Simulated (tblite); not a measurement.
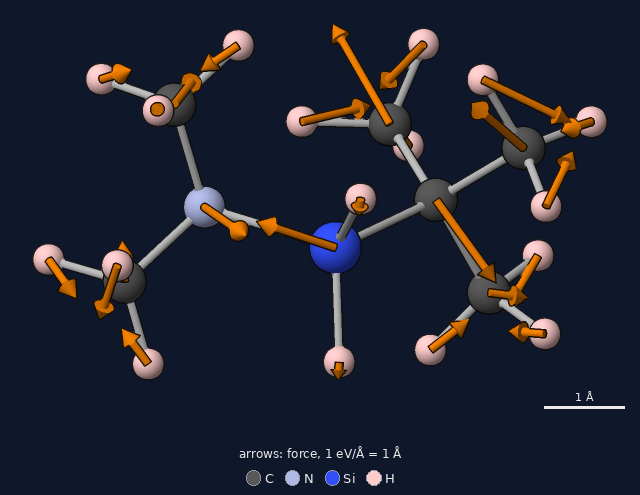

Starting geometry of C₆H₁₇NSi with the computed forces as orange arrows. The picture is a ball-and-stick view, seen at a tilt.

Level of theory: tblite, GFN2-xTB geometry optimisation, gas phase. 

Is this structure relaxed? If not, where do the atoms go?

It isn't relaxed: the largest force vector, on a C atom, is 1.56 eV/Å. The final displacements have little in common with the starting forces (cosine between the two patterns 0.20). The energy falls by 0.877 eV in 256 geometry steps. The largest move after the best rigid fit is that of an H atom, 1.54 Å. Largest moves by element: H 1.54 Å, C 0.50 Å, Si 0.43 Å, N 0.37 Å. Among the contacts that change: N–Si 1.779 → 1.722 Å, C–H 1.130 → 1.088 Å, C–Si 1.880 → 1.915 Å, C–C 1.497 → 1.528 Å. Among the angles between lasting bonds that change: C–N–Si 113.3° → 123.3°, N–Si–H 107.3° → 115.3°, C–C–H 104.5° → 111.8°. Among other motions, groups turn about C–Si by about 55°, C–C by about 50°.
